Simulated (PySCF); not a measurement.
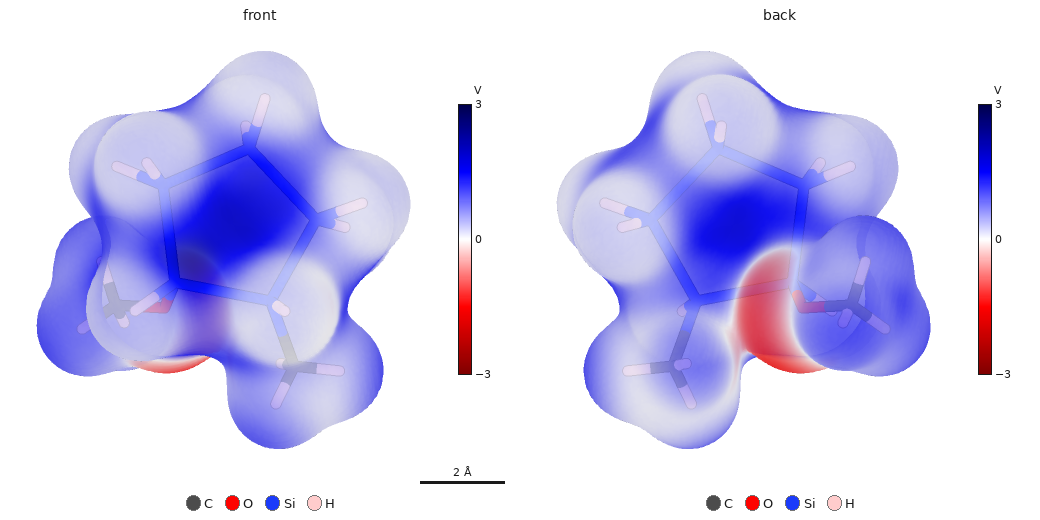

Figure 1: C2H14OSi5. The electrostatic potential painted on the density surface at 0.004 e/bohr³, seen from the front and from behind; red is negative and blue positive.

Geometry: GFN2-xTB.

Computed with PySCF, PBE0/pcSseg-1, SCF density, gas phase, non-relativistic.

```xyz
22

C     2.7553   -1.2211    0.6348
O     1.5208   -1.0865    0.0133
Si    1.0319    0.1285   -0.9773
Si    1.0842    2.1392    0.2195
Si   -0.9532    2.2643    1.3634
Si   -2.3797    0.6348    0.4770
Si   -1.1941   -0.5239   -1.1862
C    -1.4799   -2.4074   -1.1062
H     2.7162   -2.0919    1.2906
H     2.9923   -0.3339    1.2290
H     3.5487   -1.3651   -0.1033
H     1.9322    0.1266   -2.1504
H     1.2551    3.2946   -0.6719
H     2.2318    2.2715    1.1359
H    -1.5396    3.6095    1.2942
H    -0.7645    2.0735    2.8102
H    -3.6142    1.2431   -0.0410
H    -2.8829   -0.2503    1.5394
H    -1.6750   -0.0966   -2.5182
H    -1.0065   -2.9172   -1.9414
H    -1.0522   -2.8123   -0.1933
H    -2.5373   -2.6599   -1.1190
```

Question: Where is the surface potential most negative and most positive?

Answer: The most negative region (about −1.2 V) lies over O2, the most positive (about +1.9 V) over Si3, Si4 and Si7. O2 is a likely acceptor of a hydrogen bond.

Run time: a run of the PBE0/pcSseg-1 NMR shielding calculation behind this (22 atoms in its input) took 1.9 min (wall time) on one thread of Intel Xeon, with a peak memory of 1.1 GiB. The host was shared with other jobs.
